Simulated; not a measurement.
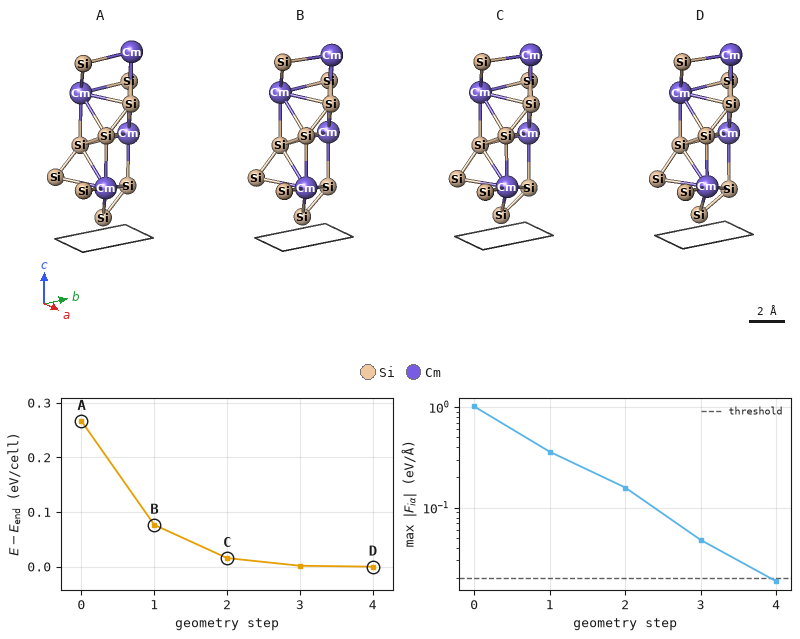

Frames of a relaxation of a slab of composition CmSi$_{2}$ (cut from the P6/mmm phase), marked on the history of the run. The picture is a ball-and-stick view of the cell of the calculation, outlined in the plane, without the vacuum, seen slightly off an axis.

The slab is the (1 0 1) face of CmSi2.

Method: DFT PBE, scalar-relativistic, plane waves, PAW. Set-up: plane-wave cutoff 420 eV; k-point mesh 9 × 7 × 1; occupations gaussian; smearing width 0.1 eV; collinear spin; dipole correction; atoms relaxed in a fixed cell; force threshold 0.02 eV/Å; at most 60 steps.

Q: Describe the path.

A: The energy falls by 0.267 eV per cell of the calculation in 4 geometry steps. The largest force component goes from 1 to 0.019 eV/Å. A Si atom moves most relative to the structure's centre: 0.31 Å at 50° to the normal (+c side). Largest moves by element: Si 0.31 Å, Cm 0.17 Å. The cell stays as it was. Among the contacts that change: Cm–Si 3.080 → 3.322 Å, Cm–Si 3.080 → 2.935 Å, Cm–Si 3.080 → 3.214 Å, Cm–Si 3.080 → 3.155 Å. Among the angles between lasting bonds that change: Si–Si–Cm 139.5° → 132.5°, Si–Cm–Si 80.9° → 86.8°, Si–Cm–Si 97.6° → 102.8°. The run may lie on a higher electronic state than the lowest, so the end point isn't shown to be the ground-state structure. From step 0 to 1: a Cm atom moves most (0.20 Å), energy −0.190 eV per cell of the calculation. From step 1 to 2: a Si atom moves most (0.12 Å), energy −60.9 meV per cell of the calculation. From step 2 to 4: a Si atom moves most (0.12 Å), energy −15.7 meV per cell of the calculation.

```csv
step,"E − E(0), meV/atom","largest force component, eV/Å"
0,0.00,1.0123
1,-15.84,0.3596
2,-20.91,0.1588
3,-22.08,0.0479
4,-22.22,0.0186
```

Run time: the PBE relaxation behind this (12 atoms in its input) needed 15 min of wall time on 4 threads of Arm Neoverse N1, with a peak memory of 2.8 GiB. The command was `dft run input.yaml --threads 4 --pin off --max-ram 7168MiB --backend cpu --events-out ev --progress --plain --runs-dir out`. The host was shared, so the time is rough. The program was a development build.
